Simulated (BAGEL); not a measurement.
**B3LYP/6-31G(d) (density fitting with qzvpp-jkfit, spherical functions) run of C3H4AlF (SMILES CC#[C][AlH][F])**

Aim: the energy change on altering one bond length of C3H4AlF at B3LYP/6-31G* (density fitting with qzvpp-jkfit, spherical functions), from 2 runs. 

The calculation is run with BAGEL 1.2.2.

2 further runs of the same task are left out: 2 set aside as unsound or not needed.

### Step 1. The structure to begin with

C3H4AlF: 9 atoms, total charge 0, spin state singlet. As SMILES, `CC#[C][AlH][F]`. The shape comes from GFN2-xTB, which is rough for such elements, and wasn't checked as a minimum.

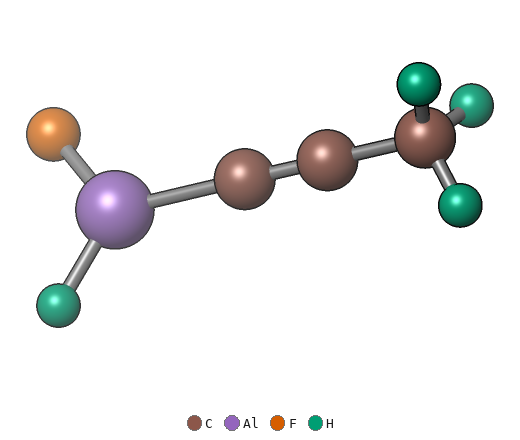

The structure, seen from a chosen angle (carbon brown, aluminium purple, fluorine orange, hydrogen teal).

### Step 2. A single-point energy at B3LYP/6-31G(d) (density fitting with qzvpp-jkfit, spherical functions)

job.json reads:

```json
{ "bagel": [

{
  "title": "molecule",
  "basis": "6-31gs.json",
  "df_basis": "qzvpp-jkfit",
  "angstrom": true,
  "geometry": [
    { "atom": "C", "xyz": [    1.977470,    0.512520,   -0.231510 ] },
    { "atom": "C", "xyz": [    0.588510,    0.149630,   -0.062070 ] },
    { "atom": "C", "xyz": [   -0.580130,   -0.145430,    0.093640 ] },
    { "atom": "Al", "xyz": [   -2.429230,   -0.644210,    0.309880 ] },
    { "atom": "F", "xyz": [   -3.597110,   -0.282460,   -0.794870 ] },
    { "atom": "H", "xyz": [    2.115970,    1.569870,   -0.005140 ] },
    { "atom": "H", "xyz": [    2.602160,   -0.077750,    0.439070 ] },
    { "atom": "H", "xyz": [    2.288710,    0.327980,   -1.259690 ] },
    { "atom": "H", "xyz": [   -2.966340,   -1.410150,    1.510670 ] }
  ]
},
{
  "title": "ks",
  "xc_func": "b3lyp"
},
{
  "title": "print",
  "file": "orbitals.molden",
  "orbitals": true
}

]}
```

The basis set 6-31G* is read from a file made from the Basis Set Exchange's data (not shown).

The run is started by

```sh
BAGEL_NUM_THREADS=1 BAGEL job.json > job.out
```

Standard output:

```text
* using 1 threads per process

  ===============================================================
  ===============================================================

  *** Geometry ***

  { "atom" : "C", "xyz" : [      3.736877,      0.968522,     -0.437490 ] },
  { "atom" : "C", "xyz" : [      1.112123,      0.282760,     -0.117295 ] },
  { "atom" : "C", "xyz" : [     -1.096287,     -0.274823,      0.176954 ] },
  { "atom" : "Al", "xyz" : [     -4.590579,     -1.217380,      0.585588 ] },
  { "atom" : "F", "xyz" : [     -6.797553,     -0.533772,     -1.502087 ] },
  { "atom" : "H", "xyz" : [      3.998604,      2.966624,     -0.009713 ] },
  { "atom" : "H", "xyz" : [      4.917370,     -0.146926,      0.829722 ] },
  { "atom" : "H", "xyz" : [      4.325035,      0.619792,     -2.380469 ] },
  { "atom" : "H", "xyz" : [     -5.605570,     -2.664797,      2.854753 ] },

  Number of auxiliary basis functions:      502

  Since a DF basis is specified, we compute 2- and 3-index integrals:
    o Being stored without compression. Storage requirement is 0.027 GB

  Number of basis functions:       82
  Number of electrons      :       44

    * METHOD: MOLECULE                             0.82

  *** Kohn-Sham DFT ***

    * Removing 15302 points whose weight is below 1.00e-10
    * Grid points: 118852

  === Nuclear Repulsion ===
   170.4902900360

       - DIIS with orbital gradients will be used.

  === KS iteration (b3lyp / 6-31gs.json) ===
      0       -421.93721929          0.12946962           0.92
      1       -362.59721926          0.13094483           0.95
      2       -317.72678070          0.16703905           0.98
      3       -414.44180446          0.16473395           1.04
      4       -443.53171559          0.09861739           1.04
      5       -453.21874667          0.09833513           1.01
      6       -455.54912340          0.07868225           1.08
      7       -372.68317622          0.23387368           0.83
      8       -447.35037799          0.09928890           0.78
      9       -449.52597512          0.10710864           0.97
     10       -451.54507043          0.08441360           0.99
     11       -458.05656056          0.04549099           0.93
     12       -458.45665020          0.03221969           1.00
     13       -458.82421838          0.02119559           0.96
     14       -459.00299963          0.00615317           0.85
     15       -459.01658910          0.00259463           0.93
     16       -459.01947642          0.00044879           0.88
     17       -459.01956624          0.00017475           0.95
     18       -459.01958116          0.00002909           0.86
     19       -459.01958149          0.00000738           0.90
     20       -459.01958149          0.00000764           0.99
     21       -459.01958152          0.00000134           0.96
     22       -459.01958152          0.00000037           0.92
     23       -459.01958152          0.00000005           0.93
     24       -459.01958152          0.00000004           0.91
     25       -459.01958152          0.00000001           0.97
     26       -459.01958152          0.00000001           0.93
    * SCF iteration converged.

    * Permanent dipole moment:
           (   -1.100160,    -0.124618,    -0.166365) a.u.

    * METHOD: KS                                  27.32

    * METHOD: PRINT                                0.01

  ===============================================================
```

It took 29 s on 1 thread of Intel Xeon at 2.50GHz (Skylake/Cascade Lake), shared host; peak memory 0.46 GiB.

### Step 3. The distorted shape, same level

dft.json reads:

```json
{ "bagel" : [

{
  "title" : "molecule",
  "basis" : "6-31gs.json",
  "df_basis" : "qzvpp-jkfit",
  "angstrom" : true,
  "geometry" : [
    { "atom" : "C", "xyz" : [    2.671929,    0.693959,   -0.316227 ] },
    { "atom" : "C", "xyz" : [    0.588510,    0.149630,   -0.062070 ] },
    { "atom" : "C", "xyz" : [   -0.580130,   -0.145430,    0.093640 ] },
    { "atom" : "Al", "xyz" : [   -2.429230,   -0.644210,    0.309880 ] },
    { "atom" : "F", "xyz" : [   -3.597110,   -0.282460,   -0.794870 ] },
    { "atom" : "H", "xyz" : [    2.810429,    1.751309,   -0.089857 ] },
    { "atom" : "H", "xyz" : [    3.296619,    0.103689,    0.354353 ] },
    { "atom" : "H", "xyz" : [    2.983169,    0.509419,   -1.344407 ] },
    { "atom" : "H", "xyz" : [   -2.966340,   -1.410150,    1.510670 ] }
  ]
},
{ "title" : "ks", "xc_func" : "b3lyp" },
{ "title" : "print", "file" : "orbitals.molden", "orbitals" : true }

]}
```

The basis set 6-31G* is read from a file made from the Basis Set Exchange's data (not shown).

The run is started by

```sh
BAGEL_NUM_THREADS=1 BAGEL dft.json > dft.out
```

Standard output:

```text
* using 1 threads per process

  ===============================================================
  ===============================================================

  *** Geometry ***

  { "atom" : "C", "xyz" : [      5.049214,      1.311392,     -0.597582 ] },
  { "atom" : "C", "xyz" : [      1.112123,      0.282760,     -0.117295 ] },
  { "atom" : "C", "xyz" : [     -1.096287,     -0.274823,      0.176954 ] },
  { "atom" : "Al", "xyz" : [     -4.590579,     -1.217380,      0.585588 ] },
  { "atom" : "F", "xyz" : [     -6.797553,     -0.533772,     -1.502087 ] },
  { "atom" : "H", "xyz" : [      5.310941,      3.309494,     -0.169805 ] },
  { "atom" : "H", "xyz" : [      6.229707,      0.195944,      0.669630 ] },
  { "atom" : "H", "xyz" : [      5.637372,      0.962662,     -2.540561 ] },
  { "atom" : "H", "xyz" : [     -5.605570,     -2.664797,      2.854753 ] },

  Number of auxiliary basis functions:      502

  Since a DF basis is specified, we compute 2- and 3-index integrals:
    o Being stored without compression. Storage requirement is 0.027 GB

  Number of basis functions:       82
  Number of electrons      :       44

    * METHOD: MOLECULE                             0.64

  *** Kohn-Sham DFT ***

    * Removing 14198 points whose weight is below 1.00e-10
    * Grid points: 119956

  === Nuclear Repulsion ===
   160.3372950956

       - DIIS with orbital gradients will be used.

  === KS iteration (b3lyp / 6-31gs.json) ===
      0       -412.48710347          0.12207517           1.24
      1       -246.78267361          0.16366768           1.02
      2       -342.51478606          0.16267726           1.06
      3       -423.40380171          0.14052724           1.04
      4       -441.51333361          0.11706875           0.96
      5       -455.10965243          0.06841294           1.02
      6       -457.40696286          0.05234320           0.90
      7       -458.76118164          0.01617763           0.91
      8       -458.82625517          0.01376526           0.99
      9       -458.87586788          0.00781848           0.91
     10       -458.91073929          0.00038422           1.00
     11       -458.91082721          0.00019620           1.00
     12       -458.91081897          0.00024736           0.93
     13       -458.91084497          0.00000870           1.07
     14       -458.91084498          0.00000821           0.93
     15       -458.91084501          0.00000183           0.90
     16       -458.91084501          0.00000141           0.93
     17       -458.91084501          0.00000022           0.94
     18       -458.91084501          0.00000005           0.89
     19       -458.91084501          0.00000002           0.88
     20       -458.91084501          0.00000002           1.08
     21       -458.91084501          0.00000001           0.98
    * SCF iteration converged.

    * Permanent dipole moment:
           (   -1.500935,    -0.227401,    -0.120928) a.u.

    * METHOD: KS                                  23.39

    * METHOD: PRINT                                0.02

  ===============================================================
```

Wall time 25 s (1 thread of Intel Xeon at 2.50GHz (Skylake/Cascade Lake), shared host); peak memory 0.47 GiB.

### Step 4. Outcome

At B3LYP/6-31G* (density fitting with qzvpp-jkfit, spherical functions):

| quantity | value |
| --- | --- |
| first shape: total energy | -459.01958 Eh |
| first shape: dipole moment | 2.85 D |
| first shape: HOMO energy | -7.30 eV |
| first shape: LUMO energy | -1.28 eV |
| first shape: HOMO–LUMO gap | 6.01 eV |
| distorted shape: total energy | -458.91085 Eh |
| distorted shape: dipole moment | 3.87 D |
| distorted shape: HOMO energy | -7.37 eV |
| distorted shape: LUMO energy | -1.87 eV |
| distorted shape: HOMO–LUMO gap | 5.50 eV |
| energy change with the C1–C2 bond stretched from 1.446 to 2.168 Å | 2.959 eV |

In words: With the C1–C2 bond stretched from 1.446 to 2.168 Å the energy rises by 2.96 eV (285 kJ/mol). The first shape isn't relaxed at this level, so the change isn't measured from a minimum.
